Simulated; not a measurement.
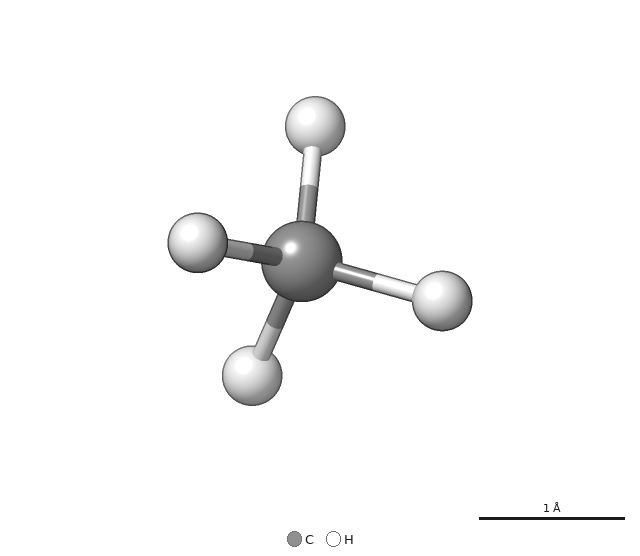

The picture shows a molecular structure as a ball-and-stick model. Every bond is drawn as one stick, whatever its order.

The geometry was computed by an optimisation with PBE0-D4/def2-TZVP.

Question: Which formula does it have?

Answer: CH4, 5 atoms: 1 carbon and 4 hydrogen.

Question: How many atoms are distinct by symmetry?

Answer: 2: 1 C, 4 H.

Question: Count the bonded pairs by element.

Answer: 4 C–H. Sticks follow a distance rule.

Question: Give the symmetry (Schoenflies symbol).

Answer: Td.

The parts below concern this one geometry. Atoms keep their numbers from picture to picture.

**Geometry**

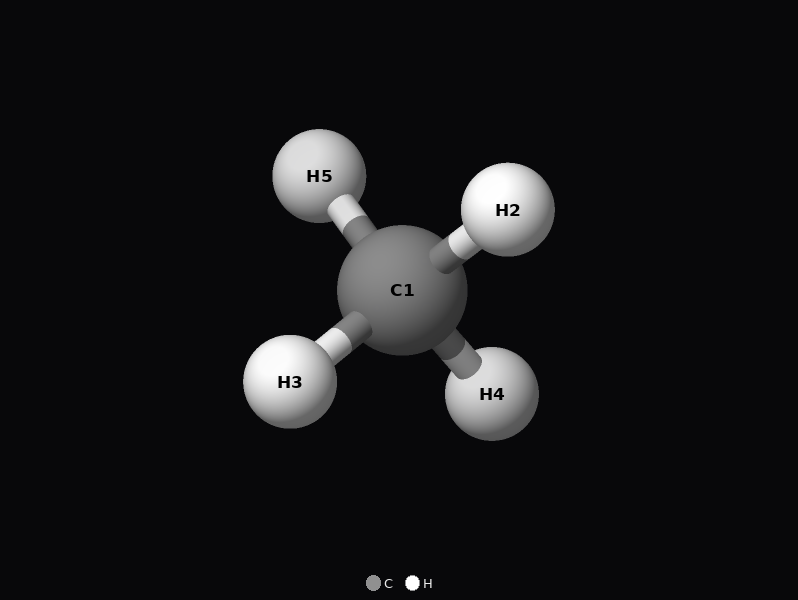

Atoms carry their numbers in the input.

Question: How are the neighbours of atom 1 arranged?

Answer: C1 has 4 neighbours (H2 at 1.09, H3 at 1.09, H4 at 1.09, H5 at 1.09 Å); the arrangement is tetrahedral.

**Electronic properties**

Properties computed with RKS PBE0-D4/def2-TZVPP.

Question: Give the HOMO energy (Kohn–Sham orbital) at this level.

Answer: −10.98 eV.

Question: Estimate the HOMO–LUMO gap.

Answer: 12.68 eV.

**Charges**

The questions are on Mulliken charges. Method: RKS PBE0-D4/def2-TZVP.

Give the Mulliken charges atom by atom.

```csv
atom,value (e)
C1,−0.53
H2,0.13
H3,0.13
H4,0.13
H5,0.13
```

**Vibrations**

Harmonic vibrations computed with RKS PBE0-D4/def2-TZVP at a stationary point of the same level.

Question: List the wavenumbers.

Answer: 9 modes: 1326, 1326, 1326, 1551, 1551, 3047, 3168, 3168, 3168 cm⁻¹.

Mulliken values depend strongly on the basis set and can even reverse the polarity of a bond.

Wall times with 5 atoms in the input: PBE0-D4/def2-TZVPP, 0.2 s; PBE0-D4/def2-TZVP relaxation, 0.6 s; PBE0-D4/def2-TZVP vibrational analysis, 3.1 s. They ran on 8 threads of Intel Xeon Platinum 8375C. Launch command: `dft run in.yaml --threads 8 --pin off --events-out ev --progress --plain --max-ram 19148MiB`. The times give a sense of scale, and aren't a controlled comparison. The hosts were shared, and the program was a development build.
